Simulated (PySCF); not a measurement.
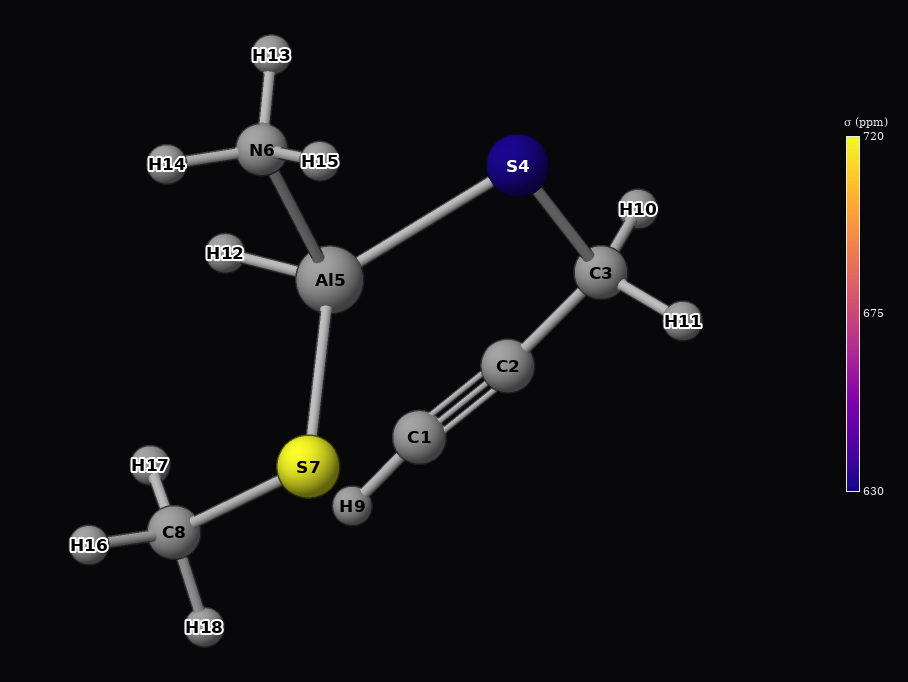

Atoms are coloured by their isotropic NMR shieldings (S only, the others grey). Computed geometry: GFN2-xTB optimisation. No frequency run is at hand to confirm it as a minimum. Method: GIAO PBE0/pcSseg-1 NMR shielding, non-relativistic, gas phase (PySCF 2.14.0).

Give the isotropic NMR shieldings of the S atoms atom by atom.

| atom | σ (ppm) |
| --- | --- |
| S4 | 632.0 |
| S7 | 718.9 |

The geometry is semi-empirical. Around Al such bond lengths and angles can be off by a tenth of an ångström or more and by several degrees, and values that hang on the shape move with them.

Cost: the PBE0/pcSseg-1 NMR shielding run behind this (18 atoms in its input) took 43 s on one thread of Arm Neoverse V1, with a peak memory of 0.94 GiB. The host was shared with other jobs.
